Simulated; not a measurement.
# ZnCd₃S₄: an alloy's bands

An alloy of ZnS and CdS with 75 % of CdS (ZnCd₃S₄, 16 atoms in one periodic arrangement; its atoms are relaxed, its cell lies between those of the end members). It has the zinc-blende structure, where CdS usually takes the wurtzite one. The map gives the weight that the alloy's states hold at each wave vector k of the two-atom cell. For this picture levels are drawn 160 meV wide (full width at half height); dark means much weight. Calculated with the LDA functional (a plane-wave cutoff of 420 eV and 4 × 4 × 4 k-points). Zero is the highest filled state on the path.

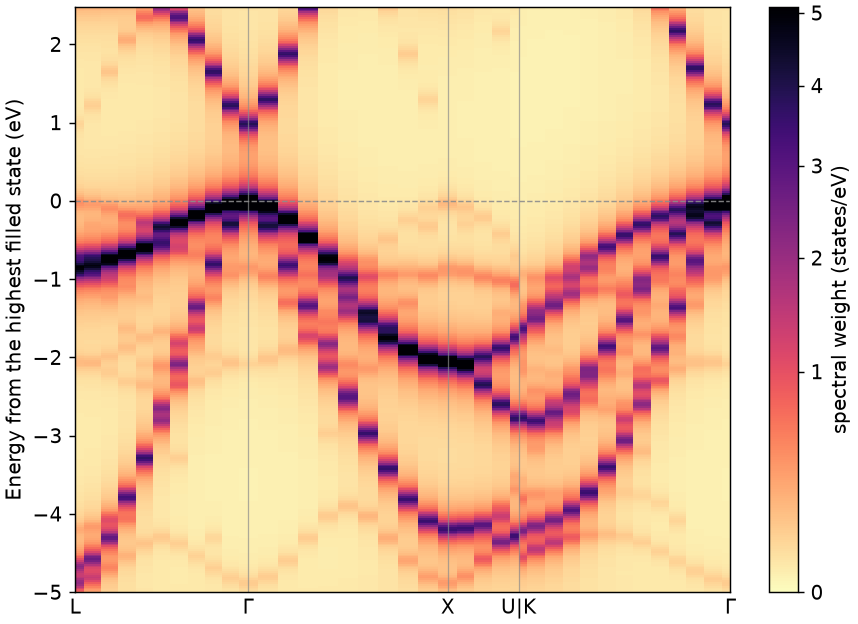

The table counts levels that hold over a fifth of a state; what lies within 0.08 eV is counted together and can hold more than one state. Of the labelled points, Γ has the lowest empty level, at 0.98 eV.

| point | highest filled level (eV) | small-cell states held | lowest empty level (eV) | small-cell states held  |
| --- | --- | --- | --- | --- |
| L | −0.71 | 0.49 | 2.74 | 0.46 |
| Γ | 0.00 | 2.75 | 0.98 | 0.96 |
| X | −2.03 | 1.88 | 3.28 | 0.93 |
| U | −1.74 | 0.85 | 3.99 | 0.82 |
| K | −1.63 | 0.78 | 3.94 | 0.81 |

Semilocal gaps are too small as a rule, and one small cell can't show the smooth broadening of a true random alloy. Spin–orbit coupling is left out.

Cost of the run (SCF, states at listed k-points and DOS, LDA, ZnCd3S4, 16 atoms, k-mesh 4×4×4, cutoff 420 eV): 34 s of wall time on 4 threads of Intel Xeon 6975P-C (Granite Rapids), shared host.
